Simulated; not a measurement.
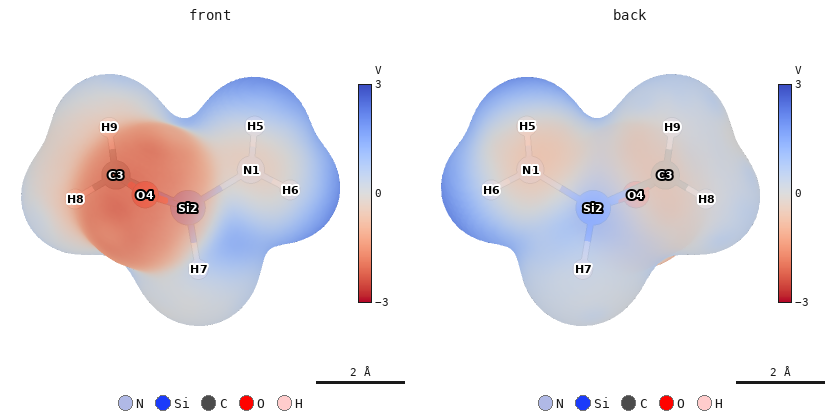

Figure. CH5NOSi (SMILES N[SiH]1CO1). The molecular electrostatic potential painted on the density surface at 0.002 e/bohr³, seen from the front and from behind; red is negative and blue positive.

Level of theory: RKS CAM-B3LYP/def2-SVP.

```xyz
9

N    -0.9046    0.8250    0.7325
Si    0.4173    0.0079    1.4188
C     1.0872    0.3457    3.0670
O     1.8146    0.8112    1.8580
H    -1.2247    1.7324    1.0497
H    -1.2883    0.5660   -0.1682
H     0.5675   -1.2885    0.7299
H     1.6552   -0.3868    3.6574
H     0.7235    1.1756    3.6899
```

Q: Where is the surface potential most negative and most positive?

A: The most negative region (about −2.1 V) lies over O4, the most positive (about +1.9 V) over H6. O4 is a likely acceptor of a hydrogen bond.

Run time: the CAM-B3LYP/def2-SVP relaxation behind this (9 atoms in its input) took 30 s (wall time) on 2 threads of Intel Xeon Platinum 8488C (Sapphire Rapids), with a peak memory of 0.21 GiB. The host was shared, so the time is rough. The program was a development build.
